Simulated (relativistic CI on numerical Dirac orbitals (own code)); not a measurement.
## Md⁴⁵⁺: relativistic CI calculation

Md⁴⁵⁺. Computed at this level: Dirac-Coulomb-Breit CI, KLI orbitals optimised for each configuration, model QED (radiative potential, 1s self-energy scaled to tabulated hydrogen-like ionisation energies) (relativistic CI on numerical Dirac orbitals, in-house).

## The input
```
atom Md  Z=101  charge=45  electrons=56
nucleus A=258  rms_radius_fm=5.8921
hamiltonian dirac-coulomb  breit=on  qed=on  c_scale=1
orbitals kli  potential=per-configuration
slater_scale 1
correlation none
mixing on
configurations
  [Kr] 4d10 4f10
  [Kr] 4d9 4f11
  [Kr] 4d10 4f9 5s
  [Kr] 4d8 4f12
  [Kr] 4d10 4f8 5s2
  [Ar] 3d10 4s2 4p5 4d10 4f11
  [Ar] 3d10 4s2 4p4 4d10 4f12
  [Ar] 3d10 4s 4p6 4d10 4f11
  [Ar] 3d10 4s2 4p5 4d9 4f12
  [Ar] 3d10 4p6 4d10 4f12
  [Ar] 3d10 4s 4p6 4d9 4f12
end
```

The program writes its results to a structured record and prints no log; tables and figures of this report are taken from that record.

## The lowest 20 levels

| Configuration | Level | E (cm⁻¹) | LS purity (%) | Landé g | Lifetime (s; – stable or not computed) |
| --- | --- | --- | --- | --- | --- |
| 4f¹⁰ | [(4f₇/₂)⁴] J = 8 | 0 | 54 | 1.173 | – |
| 4f¹⁰ | [(4f₇/₂)⁴] J = 5 | 55,020 | 47 | 1.169 | – |
| 4f¹⁰ | [(4f₇/₂)⁴] J = 2 | 63,240 | 29 | 1.176 | – |
| 4f¹⁰ | [(4f₇/₂)⁴] J = 6 | 91,540 | 48 | 1.163 | 3.4×10⁻² |
| 4f¹⁰ | [(4f₇/₂)⁴] J = 4 | 105,700 | 50 | 1.187 | 1.5×10¹ |
| 4f¹⁰ | [(4f₇/₂)⁴] J = 4 | 113,400 | 37 | 1.120 | 3.7×10⁻² |
| 4f¹⁰ | [(4f₇/₂)⁴] J = 2 | 155,400 | 28 | 1.171 | 3.1×10⁻³ |
| 4f¹⁰ | [(4f₅/₂)⁵ (4f₇/₂)⁵] J = 7 | 160,500 | 76 | 1.132 | 6.9×10⁻⁶ |
| 4f¹⁰ | [(4f₅/₂)⁵ (4f₇/₂)⁵] J = 8 | 193,000 | 36 | 1.093 | 1.0×10⁻⁵ |
| 4f¹⁰ | [(4f₅/₂)⁵ (4f₇/₂)⁵] J = 5 | 211,900 | 37 | 1.132 | 1.2×10⁻⁵ |
| 4f¹⁰ | [(4f₅/₂)⁵ (4f₇/₂)⁵] J = 4 | 215,200 | 37 | 1.060 | 8.1×10⁻⁶ |
| 4f¹⁰ | [(4f₅/₂)⁵ (4f₇/₂)⁵] J = 6 | 220,000 | 43 | 1.198 | 2.2×10⁻⁵ |
| 4f¹⁰ | [(4f₅/₂)⁵ (4f₇/₂)⁵] J = 3 | 225,600 | 43 | 1.221 | 1.4×10⁻⁵ |
| 4f¹⁰ | [(4f₅/₂)⁵ (4f₇/₂)⁵] J = 1 | 226,200 | 53 | 0.565 | 1.0×10⁻⁵ |
| 4f¹⁰ | [(4f₅/₂)⁵ (4f₇/₂)⁵] J = 2 | 228,900 | 36 | 1.320 | 1.2×10⁻⁵ |
| 4f¹⁰ | [(4f₅/₂)⁵ (4f₇/₂)⁵] J = 9 | 229,600 | 80 | 1.084 | 7.8×10⁻⁵ |
| 4f¹⁰ | [(4f₇/₂)⁴] J = 0 | 236,400 | 55 | – | 2.7×10⁻¹ |
| 4f¹⁰ | [(4f₅/₂)⁵ (4f₇/₂)⁵] J = 5 | 243,900 | 48 | 1.233 | 1.1×10⁻⁵ |
| 4f¹⁰ | [(4f₅/₂)⁵ (4f₇/₂)⁵] J = 7 | 248,500 | 48 | 1.056 | 4.9×10⁻⁵ |
| 4f¹⁰ | [(4f₅/₂)⁵ (4f₇/₂)⁵] J = 10 | 257,500 | 84 | 1.077 | 1.1×10⁻² |

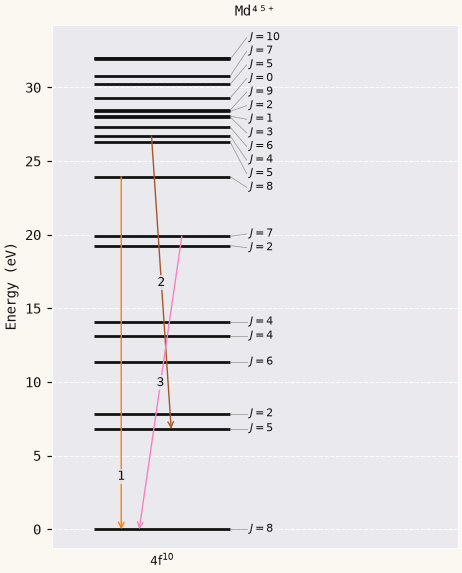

**Figure 1.** Levels of Md⁴⁵⁺ (mendelevium, Z = 101) with 3 numbered transitions. Rates are at computed energies.

```tsv
No.	Upper	Lower	Type	λ (vacuum)	A (s⁻¹)
1	4f¹⁰ [(4f₅/₂)⁵ (4f₇/₂)⁵] J = 8	4f¹⁰ [(4f₇/₂)⁴] J = 8	M1	51.80 nm	9.7×10⁴
2	4f¹⁰ [(4f₅/₂)⁵ (4f₇/₂)⁵] J = 4	4f¹⁰ [(4f₇/₂)⁴] J = 5	M1	62.44 nm	1.1×10⁵
3	4f¹⁰ [(4f₅/₂)⁵ (4f₇/₂)⁵] J = 7	4f¹⁰ [(4f₇/₂)⁴] J = 8	M1	62.31 nm	1.4×10⁵
```

Line 3 has the largest rate; it falls in the extreme ultraviolet region.

## Key numbers

- outcome: converged
- lowest level: 4d¹⁰ 4f¹⁰ [(4f₇/₂)⁴] J = 8
- first excited level: 4d¹⁰ 4f¹⁰ [(4f₇/₂)⁴] J = 5, 55,020 cm⁻¹
- ionisation energy: 2304.775 eV
- levels computed: 2989
- SCF iterations: 82
- hardware: 1 CPU thread, shared host
- wall time: 1.8 s

## Notes

Limits: only a limited list of configurations is included, so lower levels can be missing.
